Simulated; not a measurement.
**C₇H₉Cl₃Ti: density, localisation and related maps**

```xyz
20

Ti    0.1199    0.2138   -1.4619
C     2.1028   -1.5710    0.5726
C     1.0226   -0.5394    0.5751
C    -0.3798   -0.7835    0.6072
C    -1.0758    0.4571    0.5511
C    -2.5575    0.6429    0.5227
C    -0.0857    1.4838    0.5007
C     1.1938    0.8761    0.5161
H     3.0107   -1.1908    0.0835
H     2.3637   -1.8573    1.6059
H     1.7808   -2.4811    0.0446
H    -0.8476   -1.7682    0.6113
H    -2.9580    0.6928    1.5503
H    -2.8291    1.5738    0.0041
H    -3.0530   -0.1959    0.0102
H    -0.2890    2.5501    0.3990
H     2.1504    1.3914    0.4283
Cl    2.1338    0.3373   -2.3975
Cl   -1.0577    1.8295   -2.4361
Cl   -0.7454   -1.6615   -2.2870
```

Geometry: r2SCAN-D4/def2-SVP.

Computed with RKS PBE0-D4/def2-TZVP.

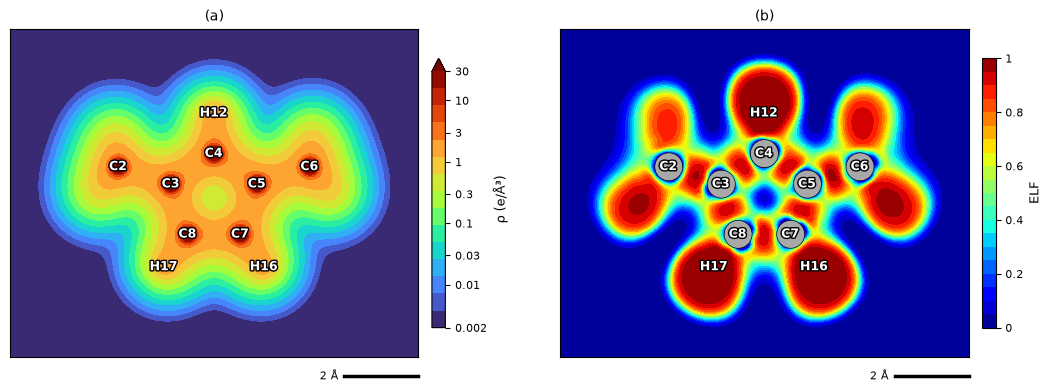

Figure 1. (a) total electron density; (b) electron localisation function on the plane of atoms C4, C5 and C7. Grey discs cover the atomic cores in the ELF map.

**Read the bonding off the picture.**

Atoms in the plane: C and H. C–C (1.42 Å): ρ is about 2 e/Å³ halfway; the ELF peaks at about 0.95 between the atoms (a covalent bond). C–H (1.09 Å): ρ is about 2 e/Å³ halfway; the ELF climbs to about 1 towards the hydrogen, as it does in any bond to H; a covalent bond by its length. C–C (1.49 Å): the density is about 1.7 e/Å³ at the midpoint; the ELF peaks at about 0.95 between the atoms (a covalent bond).

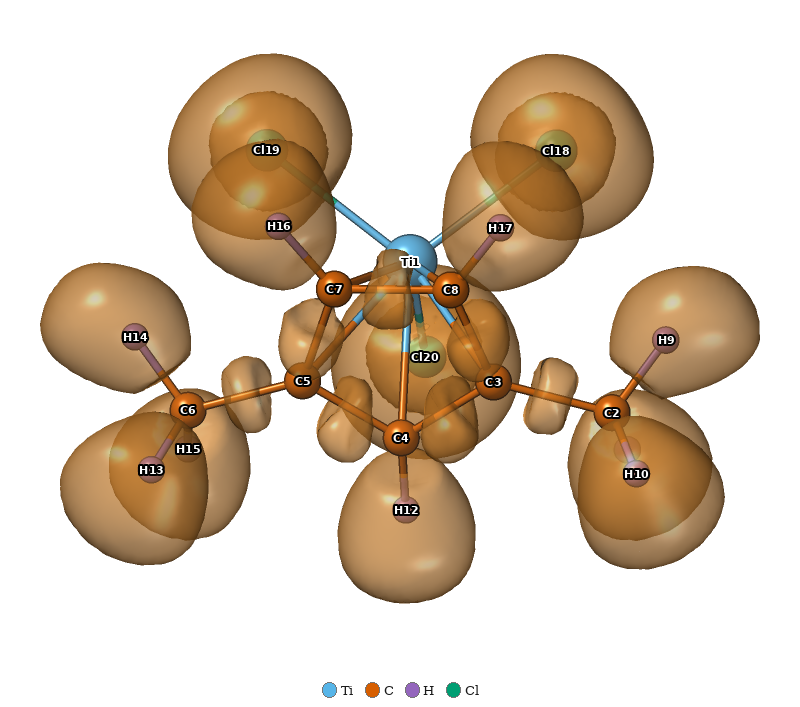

Figure 2. Isosurface of the ELF at 0.8 (orange), seen across its widest extent. Core shells and regions of very low density are left out.

**Where are the electrons localised?**

The ELF exceeds this value in seven regions between bonded C–C atoms (shared pairs), nine regions around hydrogen nuclei and three regions wrapped around Cl (the valence shell of each).


 Ti–Cl (2.22 Å): the ELF peaks at about 0.85 in the valence shell of Cl, 0.8 Å from its nucleus, and is about 0.45 at the midpoint.

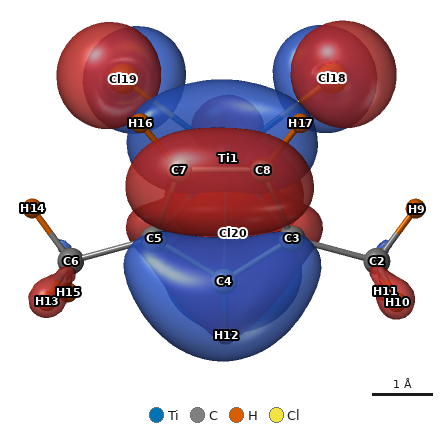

Figure 3. The HOMO−1 at ±0.06 Å⁻³ᐟ² (blue and red are the two phases), seen across its widest extent.

**Describe this orbital and give its energy.**

Its weight (Hirshfeld) is mainly on Cl20 (about 20 %), C4 (about 15 %), C7 (about 10 %), C8 (about 10 %), Ti1 (about 10 %), Cl18 (about 5 %) and Cl19 (about 5 %). Its energy is −7.65 eV.

Timing: the PBE0-D4/def2-TZVP single point behind this (20 atoms in its input) needed 17 s of wall time on 6 threads of Intel Xeon 6975P-C. Command: `dft run in.yaml --threads 6 --pin off --events-out ev --progress --plain --max-ram 7833MiB`. The host was shared, so the time is rough. The program was a development build.
